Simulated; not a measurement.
**Geometry relaxation of CH4Cl2Zn (part 1 of 2)**

- system: CH4Cl2Zn
- method: UKS PBE0/def2-SVP

The input holds or restrains some coordinates. It belongs to a series of runs on one base structure; here: pulled along the bonds that form and break, towards end A. Figures and captions count atoms from 1; the log counts them from 0 in places.

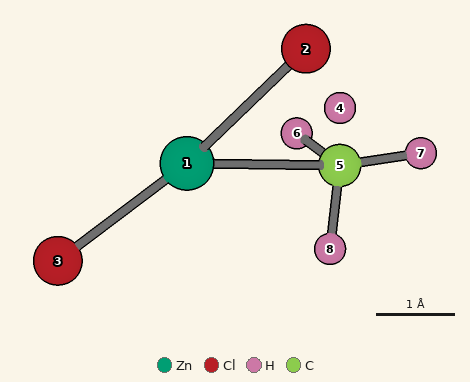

Figure 1. The structure as given in the input (ball-and-stick view, seen at a tilt; atoms are numbered from 1 in the order of the input). Sticks mark near contacts. Bond lengths as drawn: Cl–Zn 2.12 to 2.62 Å, C–H 1.09 Å and C–Zn 2.31 Å.

## Input file
```yaml
crystal:
  periodic: [false, false, false]
  atoms:
    - { symbol: Zn, position_ang: [-1.0178, -0.0523, -0.9446] }
    - { symbol: Cl, position_ang: [-0.3132, -2.502, -0.3575] }
    - { symbol: Cl, position_ang: [-1.848, 1.4287, -2.2147] }
    - { symbol: H, position_ang: [0.3212, -1.0228, 0.3583] }
    - { symbol: C, position_ang: [0.5922, 0.3032, 0.6675] }
    - { symbol: H, position_ang: [-0.167, 0.8368, 1.2388] }
    - { symbol: H, position_ang: [1.3959, 0.084, 1.3636] }
    - { symbol: H, position_ang: [1.0367, 0.9243, -0.1113] }
magnetization:
  spin_polarized: true
basis:
  gaussian: { orbitals: def2-SVP }
hamiltonian:
  xc: pbe0
relax:
  f_tol: 0.15
  max_steps: 25
  restrain:
    - { distance: [0, 4], at: 3.28, k: 30.0 }
    - { distance: [3, 1], at: 2.63, k: 30.0 }
    - { distance: [0, 1], at: 2.24, k: 30.0 }
    - { distance: [3, 4], at: 1.07, k: 30.0 }
```

Hardware: 4 threads of Arm Neoverse N1, 16 GiB of memory available, shared host.

Launched with:
```bash
dft run input.yaml --threads 4 --pin off --max-ram 5120MiB --backend cpu --events-out ev --progress --plain --runs-dir out
```

## Log
```
The last accepted step is kept in [file] (removed where the run ends without a failure and the disk answers)
Engine: dft, aarch64-unknown-linux-gnu
Functional definition: PBE0
  parameter a = 0.25
  parameter kappa = 0.804
  parameter beta = 0.06672455060314922
  exchange = (1 - a)*pbe_x(kappa = kappa, mu = beta*pi^2/3) + a*exact_x
  correlation = pbe_c(beta = beta)
1039 factors; integrals over basis functions are off by at most 2.1e-4 eV
mean field evaluation 1: about -74531.0586 eV, gradient 3.5e1 eV
mean field evaluation 2: about -74528.4634 eV, gradient 4.3e1 eV
mean field evaluation 4: about -74536.4256 eV, gradient 1.2e0 eV
mean field evaluation 8: about -74536.4953 eV, gradient 5.5e-2 eV
mean field evaluation 16: about -74536.4953 eV, gradient 2.8e-5 eV
mean field -74536.49530369 eV, -2739.1656797593 hartree, gradient 2.8e-5 eV, S^2 0.000000; 0 other end points of the search recorded, 0 dependent functions left out
the calculation of the forces begins
reference -74536.49533551 eV, -2739.1656809290 hartree; 37, 37 occupied and 64, 64 virtual orbitals, 1039 factors
relax step   1: F+E_penalty+E_count = -74536.49530369 eV  Δ(F+E_penalty+E_count) = +0.000e0 eV  max|allowed force component| = 2.701e0 eV/Å  E_restraint = 29.18389789 eV  max|allowed force component, restraints' pulls added| = 3.370e1 eV/Å  Δτ_max = 0.0000 Å  (29 SCF iters, accepted)
  distance Zn 0 - C 4 = 2.3059 Å
  distance H 3 - Cl 1 = 1.7615 Å
  distance Zn 0 - Cl 1 = 2.6158 Å
  distance H 3 - C 4 = 1.3883 Å
these checks for a lower state are left out or cut short: starts, cluster_reference, orbital_swaps, neighbouring_geometries, increment
1039 factors; integrals over basis functions are off by at most 2.1e-4 eV
mean field -74537.03271497 eV, -2739.1854292597 hartree, gradient 1.5e-5 eV, S^2 0.000000; 0 other end points of the search recorded, 0 dependent functions left out
[... from here on the field's lines of each further geometry are left out, up to the last ...]
relax step   2: F+E_penalty+E_count = -74537.03271497 eV  Δ(F+E_penalty+E_count) = -5.374e-1 eV  max|allowed force component| = 3.677e0 eV/Å  E_restraint = 14.05486516 eV  max|allowed force component, restraints' pulls added| = 2.157e1 eV/Å  Δτ_max = 0.1950 Å  (35 SCF iters, accepted)
relax step   3: F+E_penalty+E_count = -74537.45591906 eV  Δ(F+E_penalty+E_count) = -4.232e-1 eV  max|allowed force component| = 4.436e0 eV/Å  E_restraint = 5.06335268 eV  max|allowed force component, restraints' pulls added| = 1.016e1 eV/Å  Δτ_max = 0.1931 Å  (32 SCF iters, accepted)
relax step   4: F+E_penalty+E_count = -74537.79439243 eV  Δ(F+E_penalty+E_count) = -3.385e-1 eV  max|allowed force component| = 3.277e0 eV/Å  E_restraint = 0.94937359 eV  max|allowed force component, restraints' pulls added| = 4.317e0 eV/Å  Δτ_max = 0.1949 Å  (30 SCF iters, accepted)
relax step   5: F+E_penalty+E_count = -74538.29863069 eV  Δ(F+E_penalty+E_count) = -5.042e-1 eV  max|allowed force component| = 1.272e0 eV/Å  E_restraint = 0.03903339 eV  max|allowed force component, restraints' pulls added| = 1.191e0 eV/Å  Δτ_max = 0.1902 Å  (28 SCF iters, accepted)
relax step   6: F+E_penalty+E_count = -74538.36437410 eV  Δ(F+E_penalty+E_count) = -6.574e-2 eV  max|allowed force component| = 1.048e0 eV/Å  E_restraint = 0.04247278 eV  max|allowed force component, restraints' pulls added| = 1.081e0 eV/Å  Δτ_max = 0.1943 Å  (29 SCF iters, accepted)
relax step   7: F+E_penalty+E_count = -74538.38222741 eV  Δ(F+E_penalty+E_count) = -1.785e-2 eV  max|allowed force component| = 1.073e0 eV/Å  E_restraint = 0.03147182 eV  max|allowed force component, restraints' pulls added| = 1.289e-1 eV/Å  Δτ_max = 0.2000 Å  (29 SCF iters, accepted)
relax step   8: F+E_penalty+E_count = -74538.38357895 eV  Δ(F+E_penalty+E_count) = -1.352e-3 eV  max|allowed force component| = 1.098e0 eV/Å  E_restraint = 0.03622941 eV  max|allowed force component, restraints' pulls added| = 4.610e-1 eV/Å  Δτ_max = 0.1706 Å  (29 SCF iters, rejected (line search))
relax step   9: F+E_penalty+E_count = -74538.38392414 eV  Δ(F+E_penalty+E_count) = -1.697e-3 eV  max|allowed force component| = 1.070e0 eV/Å  E_restraint = 0.02884565 eV  max|allowed force component, restraints' pulls added| = 2.226e-1 eV/Å  Δτ_max = 0.0824 Å  (30 SCF iters, accepted)
relax step  10: F+E_penalty+E_count = -74538.38899543 eV  Δ(F+E_penalty+E_count) = -5.071e-3 eV  max|allowed force component| = 1.067e0 eV/Å  E_restraint = 0.03119328 eV  max|allowed force component, restraints' pulls added| = 1.754e-1 eV/Å  Δτ_max = 0.0648 Å  (31 SCF iters, accepted)
relax step  11: F+E_penalty+E_count = -74538.39052505 eV  Δ(F+E_penalty+E_count) = -1.530e-3 eV  max|allowed force component| = 1.073e0 eV/Å  E_restraint = 0.02980706 eV  max|allowed force component, restraints' pulls added| = 2.033e-1 eV/Å  Δτ_max = 0.0918 Å  (30 SCF iters, accepted)
relax step  12: F+E_penalty+E_count = -74538.39234136 eV  Δ(F+E_penalty+E_count) = -1.816e-3 eV  max|allowed force component| = 1.073e0 eV/Å  E_restraint = 0.02873446 eV  max|allowed force component, restraints' pulls added| = 1.987e-1 eV/Å  Δτ_max = 0.0958 Å  (30 SCF iters, accepted)
relax step  13: F+E_penalty+E_count = -74538.39640905 eV  Δ(F+E_penalty+E_count) = -4.068e-3 eV  max|allowed force component| = 1.062e0 eV/Å  E_restraint = 0.02981543 eV  max|allowed force component, restraints' pulls added| = 1.808e-1 eV/Å  Δτ_max = 0.0949 Å  (29 SCF iters, accepted)
relax step  14: F+E_penalty+E_count = -74538.40035213 eV  Δ(F+E_penalty+E_count) = -3.943e-3 eV  max|allowed force component| = 1.063e0 eV/Å  E_restraint = 0.02985356 eV  max|allowed force component, restraints' pulls added| = 4.153e-2 eV/Å  Δτ_max = 0.1182 Å  (30 SCF iters, accepted)
relax step  15: F+E_penalty+E_count = -74538.39471115 eV  Δ(F+E_penalty+E_count) = +5.641e-3 eV  max|allowed force component| = 1.053e0 eV/Å  E_restraint = 0.02853858 eV  max|allowed force component, restraints' pulls added| = 3.749e-1 eV/Å  Δτ_max = 0.1597 Å  (29 SCF iters, rejected (line search))
the calculation of the forces begins
reference -74538.40143803 eV, -2739.2357289046 hartree; 37, 37 occupied and 64, 64 virtual orbitals, 1040 factors
relax step  16: F+E_penalty+E_count = -74538.40140346 eV  Δ(F+E_penalty+E_count) = -1.051e-3 eV  max|allowed force component| = 1.056e0 eV/Å  E_restraint = 0.02998727 eV  max|allowed force component, restraints' pulls added| = 1.419e-2 eV/Å  Δτ_max = 0.0602 Å  (30 SCF iters, accepted)
  distance Zn 0 - C 4 = 3.2764 Å
  distance H 3 - Cl 1 = 2.6363 Å
  distance Zn 0 - Cl 1 = 2.1996 Å
  distance H 3 - C 4 = 1.0878 Å
1040 factors; integrals over basis functions are off by at most 3.7e-4 eV
mean field evaluation 128: about -74538.3281 eV, gradient 8.5e-1 eV
```

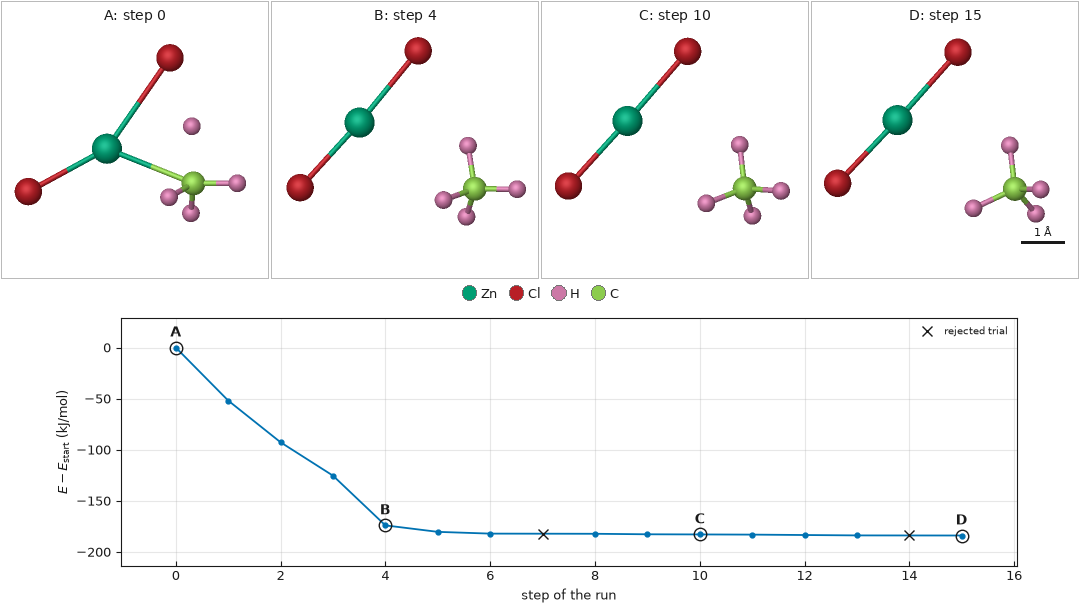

Figure 2. Frames of the restrained relaxation (ball-and-stick view, seen at a tilt) above the curves, on which the letters mark them (the first geometry is step 0 here and step 1 in the log).

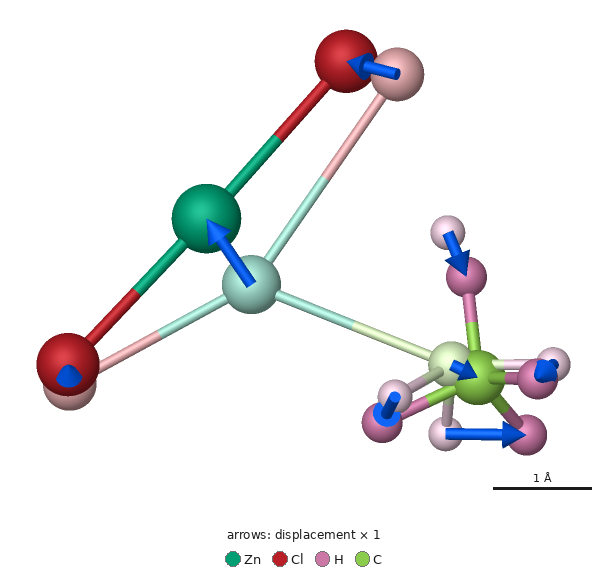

Figure 3. Start (faint) and end (solid) with the displacements as blue arrows, at true length (ball-and-stick view, seen at a tilt). The two geometries are laid on each other by the best rigid fit. The atom that moves furthest after the best rigid fit is H6 (0.83 Å). Largest moves by element: H 0.83 Å, Zn 0.82 Å, Cl 0.62 Å, C 0.30 Å. Among the contacts that change: Zn1–C5 2.306 → 3.276 Å, Zn1–Cl2 2.616 → 2.200 Å, H4–C5 1.388 → 1.088 Å, Zn1–Cl3 2.120 → 2.101 Å. Bonds break: Zn1–C5 (2.31 → 3.28 Å). Among the angles that change: Cl2–Zn1–Cl3 153.4° → 178.2°, H6–C5–H8 112.3° → 108.7°, H6–C5–H7 106.2° → 109.6°. After 15 geometry steps the energy has fallen by 183.9 kJ/mol. Largest force component: 2.7 eV/Å at the start, 1.1 eV/Å at the end. The line search rejected the trial steps at points 7, 14 (counted from 0) and went back. (Atoms are counted from 1 in the order of the input.)

```
mean field -74538.40140346 eV, -2739.2357276342 hartree, gradient 1.5e-5 eV, S^2 0.000000; 1 other end points of the search recorded, 0 dependent functions left out
the calculation of the forces begins
reference -74538.40143803 eV, -2739.2357289046 hartree; 37, 37 occupied and 64, 64 virtual orbitals, 1040 factors
Total energy: -74538.40143803 eV, -2739.2357289046 hartree
Atom 0 at    -1.203854    -0.566875    -1.552863 Å, force     0.237111    -1.055660     0.577440 eV/Å
Atom 1 at    -0.886245    -2.542537    -0.639554 Å, force    -0.265810     0.954264    -0.595325 eV/Å
Atom 2 at    -1.540329     1.290879    -2.474022 Å, force     0.001725    -0.003764     0.001599 eV/Å
Atom 3 at     0.378230    -0.643119     0.680761 Å, force    -0.079396    -0.350452    -0.030364 eV/Å
Atom 4 at     0.723024     0.357858     0.930494 Å, force     0.101624     0.460138     0.044744 eV/Å
Atom 5 at     0.288142     0.663957     1.891562 Å, force     0.010159    -0.000637    -0.008553 eV/Å
Atom 6 at     1.818733     0.354980     1.005531 Å, force    -0.010392     0.007358    -0.003732 eV/Å
Atom 7 at     0.422299     1.084756     0.158192 Å, force     0.004980    -0.011248     0.014193 eV/Å
Dipole moment:     0.009534     0.065048     0.002499 e Å
```

Run time: the PBE0/def2-SVP relaxation behind this (8 atoms in its input) took 67 s on 4 threads of Arm Neoverse N1. The machine was shared with other jobs. The program was a development build.
